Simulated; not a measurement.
# TiCuS2 (NaFeO2 type): one cell, many starting occupations (series 2)

DFT+U has many self-consistent solutions. How far apart do the states of TiCuS2 (NaFeO2 type) lie when only the starting occupations change? Cell and atoms stay fixed. This structure was made by substitution into a known type, so it needn't be the compound's stable form.

Method: DFT PBE+U (U_eff = 8 eV on Ti d), plane waves, PAW.

3 further runs of the same task are left out: 3 that didn't finish.

## Step 1: Starting point

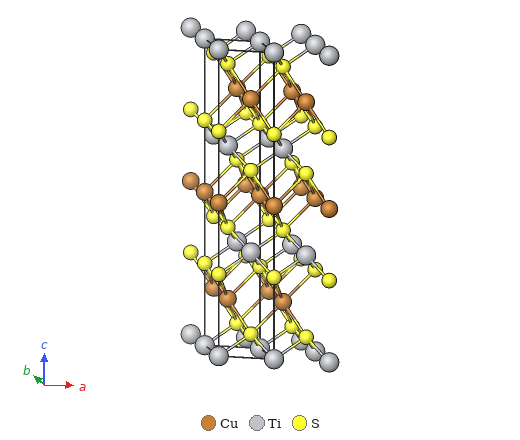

Start, viewed slightly off an axis; copper orange, titanium light grey, sulfur yellow. 2×2×1 cells are drawn. Atoms on the faces are drawn again on the opposite ones. The cell drawn here is the conventional one.

Structure file:

```
CELL_PARAMETERS angstrom
1.81032 1.04519 6.57214
-1.81032 1.04519 6.57214
0.00000 -2.09037 6.57214
ATOMIC_POSITIONS crystal
Cu 0.50000 0.50000 0.50000
Ti 0.00000 0.00000 0.00000
S 0.26670 0.26670 0.26670
S 0.73330 0.73330 0.73330
```

Magnetic order typed: ferromagnetic.

The runs: from atoms, default search; random orbitals: single harmonics, second filling; random orbitals: single harmonics, first filling; random orbitals: drawn by pairs, first filling.

An earlier series on this cell reached its lowest free state from «random orbitals: drawn by pairs, first filling», perhaps among other starts.

## Step 2: From atoms, default search

Input file input.yaml:

```yaml
crystal:
  lattice:
    - [1.81031522, 1.04518598, 6.57213507]
    - [-1.81031522, 1.04518598, 6.57213507]
    - [0.0, -2.09037196, 6.57213507]
  atoms:
    - { symbol: Cu, position: [0.5, 0.5, 0.5] }
    - { symbol: Ti, position: [0.0, 0.0, 0.0], spin: 1.0 }
    - { symbol: S, position: [0.2667, 0.2667, 0.2667] }
    - { symbol: S, position: [0.7333, 0.7333, 0.7333] }
basis:
  ecutwfc: 420
  ecutrho_ratio: 4
kpoints:
  mp_grid: { grid: [6, 6, 6] }
hamiltonian:
  xc: pbe
  hubbard: { sites: [{ site: 1, l: d, u_eff: 8.0 }] }
scf:
  occupations: { method: gaussian, width: 0.05 }
output:
  forces: true
  stress: true
  eigenvalues: true
  populations: true
  hubbard: { sites: [{ site: 1, l: d }] }
  write_density: true
  write_potential: true
  elf: true
  volumetric_format: npy
magnetization:
  spin_polarized: true
```

Run with:

```
> dft run input.yaml --threads 2 --pin off --max-ram 3072MiB --backend cpu --events-out ev --progress --plain --runs-dir out
```

Output:

```text
Warning: RAYON_NUM_THREADS=2 ignored (pool sized by the plan → 2); use --threads N
basis.fft_grid_basis auto: the FFT boxes are laid along the combinations [[1, -1, 0], [0, 1, 0], [0, -1, 1]] of the cell's own vectors, 3.621, 6.897 and 3.621 Å long. The dense box has 25×48×25 points. Along the cell's own vectors, as sized, it would have 48×48×48, 3.69 times as many. Of the 12 symmetry operations that the crystal satisfies within crystal.symmetry.tolerance (time reversal apart; of a slab, those that keep its plane) the dense box along the cell's own vectors carries 12, and the one as laid loses 8 of those. basis.fft_grid_basis: typed keeps the cell's own vectors: state it where this run's energies or levels are differenced outside the engine with another run's, or held beside a run that keeps those vectors. Those combinations have planes normal to reciprocal vector 3, as the cell's own vectors have. Each planar average written beside output.write_density, output.write_potential has a row for each plane of the box: 25. The volumetric files lie along those combinations, not along the cell's own vectors: a cube or XSF file states them, and fields.json those of NumPy files.
Cu: projections on atomic orbitals take those of the free atom [Ne] 3s2 3p6 3d10 4s1, of charge +0.00 (hamiltonian.pseudopotentials.projection_atoms); the dataset's partial waves leave at most 2.0e-6 of an orbital's norm unspanned inside its sphere
Ti: projections on atomic orbitals take those of the free atom [Ne] 3s2 3p6 3d2 4s2, of charge +0.00 (hamiltonian.pseudopotentials.projection_atoms); the dataset's partial waves leave at most 4.1e-7 of an orbital's norm unspanned inside its sphere
S: projections on atomic orbitals take those of the free atom [Ne] 3s2 3p4, of charge +0.00 (hamiltonian.pseudopotentials.projection_atoms); the dataset's partial waves leave at most 1.6e-7 of an orbital's norm unspanned inside its sphere
Engine: dft, aarch64-unknown-linux-gnu
Pseudopotentials: kind: paw
Pseudopotential: Cu, paw, valence charge 19, recommended cutoff 420 eV (normal), Cu.paw
Pseudopotential: Ti, paw, valence charge 12, recommended cutoff 420 eV (normal), Ti.paw
Pseudopotential: S, paw, valence charge 6, recommended cutoff 420 eV (normal), S.paw
Functional definition: PBE
  parameter kappa = 0.804
  parameter beta = 0.06672455060314922
  exchange = pbe_x(kappa = kappa, mu = beta*pi^2/3)
  correlation = pbe_c(beta = beta)
Crystal: 4 atoms, lattice volume = 74.611 Å³
Basis set: ecut = 420 eV, 1449 PW (Γ), FFT grids on a1−a2, a2, −a2+a3, exchange–correlation on 50×96×50 points (8 copies of the dense FFT grid, shifted against one another)
Bands: 27, of which v1, the nominal top of the filled ones, is band 22 counted from 1 (21 counted from 0)
Symmetry: 12 space group operations
Space group: R-3m (ITA 166), of the structure as read, at distance tolerance 4.2e-5 Å
Magnetic group: BNS 166.97 (UNI 1327), of the structure as read, at distance tolerance 4.2e-5 Å
k-points: 32 of 216
Non-local potential: Cu, projectors of the file, l = 0: 3, l = 1: 2, l = 2: 3, l = 3: 1
Non-local potential: Ti, projectors of the file, l = 0: 3, l = 1: 2, l = 2: 3, l = 3: 1
Non-local potential: S, projectors of the file, l = 0: 2, l = 1: 2, l = 2: 2
PAW form: soft (Blöchl's): semilocal exchange-correlation on the pseudo side does not see the compensation charge
PAW one-centre angular grid: Cu, 590 points (default); XC on 64 Gauss nodes
PAW one-centre angular grid: Ti, 590 points (default); XC on 64 Gauss nodes
PAW one-centre angular grid: S, 110 points (default); XC on 64 Gauss nodes
Initial density: superposition of atomic densities (chi_scale 0.1, normalization cell, long waves kept (reshape's long-wave potential 0.09 eV rms))
Starting moments: Σ|m| = 1 μB on 1 of 4 sites
Initial wavefunctions: pseudopotential atomic-orbital guess
Functional: x = pbe(κ = 0.804, μ = 0.2195149727645171), c = pbe(β = 0.06672455060314922)
SCF iter   1: F=—  HF=-10927.356282 eV  |F-HF|=—  |Δ(HF+E_count)|=         —  Δρ=2.07e-1 (↑2.07e-1 ↓1.47e-1)  dr2=1.35e2  dr2_m=2.75e0  M=3.098 μB ∫|m|=3.428 μB  β_m=1.00  ethr=3.10e-3  ⟨swp⟩=5.4  Hψ=7044  notcnv=0
preconditioner: auto → Kerker (q_TF=auto, 2.489 Å⁻¹)  [metal: Δε(μ)=0.006 eV  Ē_g=5.943 eV  σ=0.050 eV  W_gap=0.07  n_scr=22 (ndim 8)  ℏωp=22.3 eV  f_vac=0.000  D(μ)=18.50/eV (n_scr^D=368)]
spin=Collinear: Kerker preconditioning applied to the charge; magnetization (m = ρ↑ − ρ↓) channel mixes plain (no charge-response kernel on spin).
SCF iter   2: F=—  HF=-10929.907497 eV  |F-HF|=—  |Δ(HF+E_count)|=    2.55e0  Δρ=1.30e-1 (↑1.30e-1 ↓9.51e-2)  dr2=1.64e1  dr2_m=1.97e0  M=1.000 μB ∫|m|=1.529 μB  β_m=0.30  ethr=3.10e-3  ⟨swp⟩=3.6  Hψ=5016  notcnv=0  defer=43
SCF iter   3: F=—  HF=-10924.951189 eV  |F-HF|=—  |Δ(HF+E_count)|=    4.96e0  Δρ=6.99e-2 (↑6.99e-2 ↓4.39e-2)  dr2=4.10e0  dr2_m=8.61e-1  M=1.000 μB ∫|m|=1.579 μB  β_m=0.30  ethr=3.10e-3  ⟨swp⟩=3.0  Hψ=4493  notcnv=0  defer=67
SCF iter   4: F=—  HF=-10924.806190 eV  |F-HF|=—  |Δ(HF+E_count)|=   1.45e-1  Δρ=8.31e-2 (↑8.31e-2 ↓6.72e-2)  dr2=2.49e1  dr2_m=1.29e-1  M=2.079 μB ∫|m|=2.835 μB  β_m=1.00  ethr=3.10e-3  ⟨swp⟩=2.9  Hψ=4011  notcnv=0  defer=78
SCF iter   5: F=—  HF=-10924.271682 eV  |F-HF|=—  |Δ(HF+E_count)|=   5.35e-1  Δρ=2.73e-2 (↑2.73e-2 ↓2.23e-2)  dr2=1.74e-1  dr2_m=3.78e-1  M=1.000 μB ∫|m|=2.065 μB  β_m=0.30  ethr=3.10e-3  ⟨swp⟩=2.7  Hψ=2958  notcnv=0  defer=47
SCF iter   6: F=—  HF=-10924.467026 eV  |F-HF|=—  |Δ(HF+E_count)|=   1.95e-1  Δρ=2.31e-2 (↑2.31e-2 ↓1.66e-2)  dr2=1.29e-1  dr2_m=2.31e-1  M=1.000 μB ∫|m|=1.974 μB  β_m=0.30  ethr=4.05e-4  ⟨swp⟩=2.1  Hψ=2523  notcnv=0  defer=69
SCF iter   7: F=—  HF=-10924.761465 eV  |F-HF|=—  |Δ(HF+E_count)|=   2.94e-1  Δρ=1.64e-2 (↑1.51e-2 ↓1.64e-2)  dr2=1.22e-1  dr2_m=1.25e-1  M=1.002 μB ∫|m|=1.930 μB  β_m=0.30  ethr=3.00e-4  ⟨swp⟩=3.0  Hψ=3201  notcnv=0  defer=69
SCF iter   8: F=—  HF=-10925.192886 eV  |F-HF|=—  |Δ(HF+E_count)|=   4.31e-1  Δρ=2.01e-2 (↑2.01e-2 ↓1.01e-2)  dr2=1.22e-1  dr2_m=1.49e-1  M=1.000 μB ∫|m|=1.637 μB  β_m=0.30  ethr=2.85e-4  ⟨swp⟩=2.3  Hψ=2980  notcnv=0  defer=76
SCF iter   9: F=—  HF=-10925.610414 eV  |F-HF|=—  |Δ(HF+E_count)|=   4.18e-1  Δρ=2.18e-2 (↑2.18e-2 ↓6.20e-3)  dr2=3.99e-1  dr2_m=1.10e-1  M=1.000 μB ∫|m|=1.496 μB  β_m=0.30  ethr=2.85e-4  ⟨swp⟩=2.2  Hψ=2356  notcnv=0  defer=80
SCF iter  10: F=—  HF=-10925.893229 eV  |F-HF|=—  |Δ(HF+E_count)|=   2.83e-1  Δρ=2.09e-2 (↑2.09e-2 ↓7.19e-3)  dr2=5.87e-1  dr2_m=6.83e-2  M=1.000 μB ∫|m|=1.416 μB  β_m=0.30  ethr=2.85e-4  ⟨swp⟩=2.0  Hψ=2478  notcnv=0  defer=84
[... 1 line left out ...]
spin-set hold released at iteration 10 (site moments contracting): the magnetisation degrees of freedom join the quasi-Newton model from the next iteration; the mixer history was flushed
[... 15 lines left out ...]
SCF 1 converged in 22 iterations: F = -10926.168391 eV  dr2 = 3.37e-10
Symmetry: 4 space group operations
k-points: 68 of 216
Initial density: read from a saved state, or passed on in memory by an earlier SCF of this step, an earlier step, the calling program or the single point that the run made first
Starting moments: Σ|m| = 1 μB on 1 of 4 sites; this step starts from the density that it was given
Initial wavefunctions: those read from a saved state, or passed on in memory by an earlier step or the calling program
[... 2 lines left out ...]
preconditioner: auto → Resta (q_TF=auto, 2.489 Å⁻¹)  ε∞=10.6  [insulator: Δε(μ)=1.392 eV  Ē_g=7.193 eV  σ=0.050 eV  W_gap=1.00  n_scr=22 (ndim 8)  ℏωp=22.3 eV  f_vac=0.002  D(μ)=0.00/eV (n_scr^D=0)  ε∞_Penn≈10.6]
spin=Collinear: Resta preconditioning applied to the charge; magnetization (m = ρ↑ − ρ↓) channel mixes plain (no charge-response kernel on spin).
[... 15 lines left out ...]
SCF iter  15: F=-10926.180747 eV  HF=-10926.180747 eV  |F-HF|=2.88e-9  |Δ(HF+E_count)|=   7.45e-8  Δρ=1.82e-6 (↑1.75e-6 ↓1.82e-6)  dr2=4.67e-9  dr2_m=8.19e-10  M=1.000 μB ∫|m|=1.269 μB  ethr=5.05e-11  ⟨swp⟩=1.0  Hψ=10439  notcnv=0
SCF iter  16: F=-10926.180748 eV  HF=-10926.180748 eV  |F-HF|=2.00e-8  |Δ(HF+E_count)|=   4.74e-7  Δρ=3.56e-6 (↑3.56e-6 ↓2.77e-6)  dr2=2.50e-8  dr2_m=1.52e-9  M=1.000 μB ∫|m|=1.269 μB  ethr=1.70e-11  ⟨swp⟩=1.1  Hψ=12442  notcnv=0
SCF 2 converged in 16 iterations: F = -10926.180748 eV  dr2 = 2.50e-8
iter 1 solved again at ethr=5.80e-11 eV; its pass at ethr=3.10e-3 eV (dr2=2.50e-8 eV) is discarded
SCF iter   1: F=—  HF=-10926.180748 eV  |F-HF|=—  |Δ(HF+E_count)|=         —  Δρ=3.56e-6 (↑3.56e-6 ↓2.77e-6)  dr2=2.50e-8  dr2_m=1.52e-9  M=1.000 μB ∫|m|=1.269 μB  β_m=0.30  ethr=5.80e-11  ⟨swp⟩=1.6  Hψ=14566  notcnv=0
preconditioner: auto → Resta (q_TF=auto, 2.489 Å⁻¹)  ε∞=10.6  [insulator: Δε(μ)=1.187 eV  Ē_g=7.211 eV  σ=0.050 eV  W_gap=1.00  n_scr=22 (ndim 8)  ℏωp=22.3 eV  f_vac=0.001  D(μ)=0.00/eV (n_scr^D=0)  ε∞_Penn≈10.6]
spin=Collinear: Resta preconditioning applied to the charge; magnetization (m = ρ↑ − ρ↓) channel mixes plain (no charge-response kernel on spin).
SCF iter   2: F=-10926.180748 eV  HF=-10926.180748 eV  |F-HF|=6.55e-9  |Δ(HF+E_count)|=   4.43e-9  Δρ=2.08e-6 (↑2.08e-6 ↓1.74e-6)  dr2=9.86e-9  dr2_m=8.04e-10  M=1.000 μB ∫|m|=1.269 μB  ethr=5.80e-11  ⟨swp⟩=7.7  Hψ=19165  notcnv=0
SCF 3 converged in 2 iterations: F = -10926.180748 eV  dr2 = 9.86e-9
Symmetry: 2 space group operations
k-points: 112 of 216
iter 1 solved again at ethr=2.29e-11 eV; its pass at ethr=2.33e-6 eV (dr2=9.86e-9 eV) is discarded
SCF iter   1: F=—  HF=-10926.180748 eV  |F-HF|=—  |Δ(HF+E_count)|=         —  Δρ=2.08e-6 (↑2.08e-6 ↓1.74e-6)  dr2=9.86e-9  dr2_m=8.04e-10  M=1.000 μB ∫|m|=1.269 μB  ethr=2.29e-11  ⟨swp⟩=1.0  Hψ=30384  notcnv=0
spin=Collinear: Resta preconditioning applied to the charge; magnetization (m = ρ↑ − ρ↓) channel mixes plain (no charge-response kernel on spin).
SCF iter   2: F=—  HF=-10926.180747 eV  |F-HF|=—  |Δ(HF+E_count)|=   4.31e-7  Δρ=4.15e-5 (↑4.15e-5 ↓3.64e-5)  dr2=2.78e-6  dr2_m=2.91e-8  M=1.000 μB ∫|m|=1.269 μB  ethr=2.33e-6  ⟨swp⟩=1.0  Hψ=22296  notcnv=0
SCF iter   3: F=—  HF=-10926.180748 eV  |F-HF|=—  |Δ(HF+E_count)|=   4.48e-7  Δρ=4.69e-6 (↑3.39e-6 ↓4.69e-6)  dr2=9.01e-8  dr2_m=3.09e-9  M=1.000 μB ∫|m|=1.269 μB  ethr=2.33e-10  ⟨swp⟩=2.0  Hψ=15712  notcnv=0
SCF iter   4: F=-10926.180748 eV  HF=-10926.180748 eV  |F-HF|=1.52e-9  |Δ(HF+E_count)|=   1.73e-8  Δρ=7.66e-7 (↑7.66e-7 ↓7.35e-7)  dr2=1.26e-9  dr2_m=3.21e-11  M=1.000 μB ∫|m|=1.269 μB  ethr=2.33e-10  ⟨swp⟩=1.0  Hψ=14216  notcnv=0
an SCF along what the orbitals of the run's state read of its open shells (or to have them read: on a GPU, or by another smearing), with 10 of the crystal's symmetry operations given up (112 k-points in place of 32), reached no lower state that the run goes on to. This is no proof of a minimum
SCF converged after 2 iterations
Stability not told: the SCF's own minimisation came to no verdict on its close; the lowest value that the minimisation read is 3.1e-2 (residual 8.3e-4): no lower mode is shown, and none is ruled out
Magnetization: 1.0000 μB (22.0000 up, 21.0000 down)
Absolute magnetization: 1.2686 μB (∫|ρ↑−ρ↓|, with the PAW one-centre terms)
Spin contamination: 0.0256 ħ² per cell (⟨S²⟩ above its minimum at these occupations)
Per-site moments (μB) at R_I (Å): [(-0.009897699224939683, 1.185506146200361), (0.9196747191344244, 1.0184361873816705), (-0.04551801055857764, 1.018436187381671), (-0.04551801055857763, 1.0184361873816705)]
Free energy (F): -10926.180748 eV
Harris-Foulkes:  -10926.180748 eV  (|F-HF|=6.55e-9)
Internal energy: -10926.180748 eV  (E = F + TS)
E sigma→0 (E₀):  -10926.180748 eV
Fermi energy:    9.327502 eV
--- Per-component energies (eV) ---
  E_band       = -676.565895
  E_kinetic    = 786.742140
  E_local      = -6741.215771  (includes V_loc(G=0)·N_el)
  E_nonlocal   = 477.257677
  E_hartree    = 2939.660709
  E_xc         = -378.583625
  E_vxc        = -408.613128  (∫ρ·V_xc dr)
  E_hubbard    = 4.051887  (on-site DFT+U / exact-exchange correction)
  E_vhub       = -1.112886  (the Hubbard potential's part of the band-sum identity)
  E_paw        = -3930.892044  (= ΣΔE_a)
  E_vpaw       = -668.948656  (= ΣTr[D̂ρ^β])
  E_aug_tail   = 0.000412  (compensation charges beyond the density's cutoff)
  E_ewald      = -4083.202133
  E_smearing   = -0.000000  (= −TS)
  E_closure    = 0.000000  (closes the sum)
  Σ components = -10926.180748   (vs F -10926.180748, Δ=0.00e0)
--- Forces (eV/Å), atoms counted from 1 ---
  atom   1  Cu     0.00000000     0.00000000    -0.00000000
  atom   2  Ti     0.00000000     0.00000000     0.00000000
  atom   3  S      0.19666938     0.11354712    -2.33783028
  atom   4  S     -0.19666938    -0.11354712     2.33783028
  max |Σ_I F_I| component: 2.78e-17 eV/Å
--- Stress (GPa, compression-positive) ---
        6.182762      -1.000848      -0.738794
       -1.000848       7.338441      -0.426543
       -0.738795      -0.426543       0.873871
  P = ⅓ Tr σ = 4.7984 GPa (47.984 kbar)
--- Band table (eV; the first three rows and the last of 136) ---
  k-point 0 ↑: bands = ["-101.8047", "-59.2485", "-59.2350", "-59.2331", "-50.0690", "-26.5072", "-26.1620", "-26.1355", "-4.9517", "-3.4713", "2.6306", "4.1315", "6.0008", "6.0700", "7.3259", "7.6834", "7.8342", "7.8432", "7.9010", "7.9692", "7.9813", "8.0491", "10.2278", "11.4932", "11.7124", "12.3133", "13.1786"]
  k-point 1 ↑: bands = ["-101.8048", "-59.2486", "-59.2350", "-59.2332", "-50.0678", "-26.5088", "-26.1763", "-26.1374", "-4.6784", "-3.3798", "2.9643", "4.1307", "5.5241", "5.8154", "6.5912", "7.1543", "7.5337", "7.7179", "7.8988", "7.9112", "8.2390", "8.5191", "10.6003", "11.2867", "11.6895", "12.4565", "12.6847"]
  k-point 2 ↑: bands = ["-101.8049", "-59.2487", "-59.2350", "-59.2335", "-50.0650", "-26.5131", "-26.2050", "-26.1402", "-4.0097", "-3.2416", "3.2840", "4.3637", "4.5838", "5.5467", "5.7911", "6.5627", "6.9929", "7.6882", "8.0160", "8.0500", "8.2606", "8.4766", "10.6442", "11.2108", "11.8137", "12.4479", "13.5952"]
  k-point 67 ↓: bands = ["-101.8191", "-59.2686", "-59.2498", "-59.2389", "-49.1163", "-26.0704", "-24.9856", "-24.8854", "-4.8419", "-3.7073", "4.6481", "5.0804", "6.1573", "6.3174", "7.2005", "7.2436", "7.7457", "7.8627", "7.8685", "8.5903", "8.6526", "12.0204", "12.2104", "12.2255", "12.7673", "13.4010", "13.6844"]
Occupation matrices written to <dir>
--- Löwdin populations: 4 sites ---
  site symbol       q [e]    m [muB]
     0     Cu     18.4481    -0.0019
     1     Ti     10.8653     1.1376
     2      S      6.7409    -0.0739
     3      S      6.7409    -0.0739
  spilling = 0.004762 (of n_electrons = 43.000000)
--- Occupation matrices: 1 shell (run DFT+U table (all-electron-ortho-atomic); ε = 1.15e-2) ---
  Ti1 d_3D: site group D3d (-3m)
  Ti1 d_3D up     Tr n = 1.7118  λ = 0.052 0.057 0.245 0.368 0.990  [2× z2 0.41 (T2g 1.00) Eg(0.59) | yz 0.48 (Eg 1.00) Eg(1.00) | xz 0.49 (Eg 1.00) Eg(1.00) | xy 0.40 (T2g 1.00) Eg(0.82)]
  Ti1 d_3D dn     Tr n = 0.5923  λ = 0.040 0.047 0.051 0.215 0.240  [3× z2 0.33 (T2g 1.00) Eg(0.67) | yz 0.47 (Eg 1.00) Eg(1.00) | xz 0.47 (Eg 1.00) Eg(1.00)]
  Tr n, λ and their labels are of the run-group-symmetrised matrices; stabiliser: 4 of 24 elements of G0×{1,Θ} (closed), max defect 8.2e-16 at τ = 2.4e-3
```

Wall time 7.7 min (2 threads of Arm Neoverse N1, shared host); peak memory 1.3 GiB.

End state: a gap on the mesh of 1.19 eV, pressure 4.8 GPa, moments in spheres Ti 0.92 μB, largest force component 2.34 eV/Å, 4 symmetry operations imposed.

How the shells are filled (orbitals counted by the eigenvalues of the occupation matrices):

```csv
shell,channel,electrons,over 0.8,0.2 to 0.8,under 0.2
Ti 3d (atom 2),up,1.71,1,2,2
Ti 3d (atom 2),down,0.59,0,2,3
```

The maps below are laid out on this run's own conventional cell (a, b, c = 3.621, 3.621, 19.716 Å).

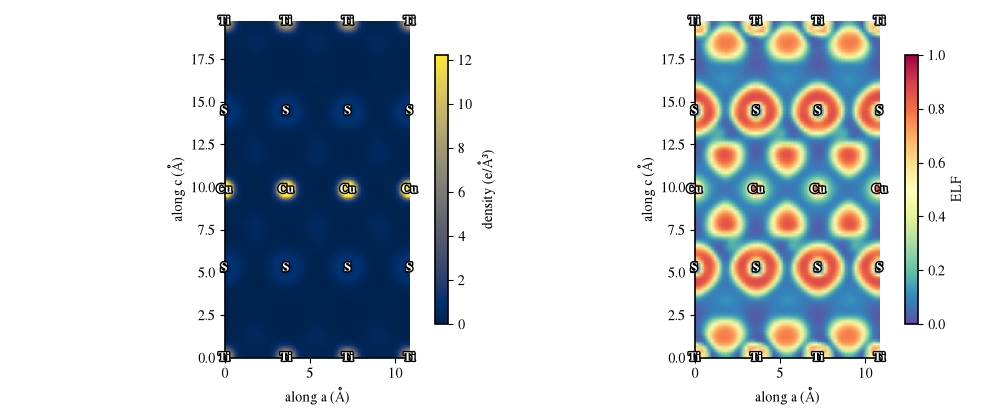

Density (left) and ELF (right) in a lattice plane of the grid's cell (edges 3.62 and 19.72 Å, at 0.000 of the third edge), which holds Cu and Ti and S. Only atoms in the plane are labelled; the density scale stops at 12.22 e/Å³. Both are smooth fields of the valence electrons: close to the nuclei they are not physical.

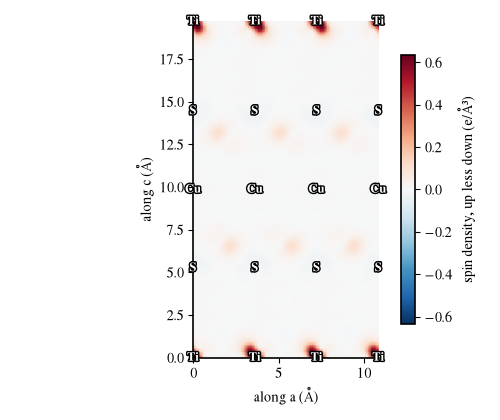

Spin density in a lattice plane of the grid's cell (edges 3.62 and 19.72 Å, at 0.000 of the third edge), which holds Cu and Ti and S.

Maxima of ELF outside the ion cores: 0.89 on the S–Ti line, 0.9 Å from S; 0.88 beside S, off the lines to its neighbours, 0.8 Å from S.

[end of part 1 of 4]
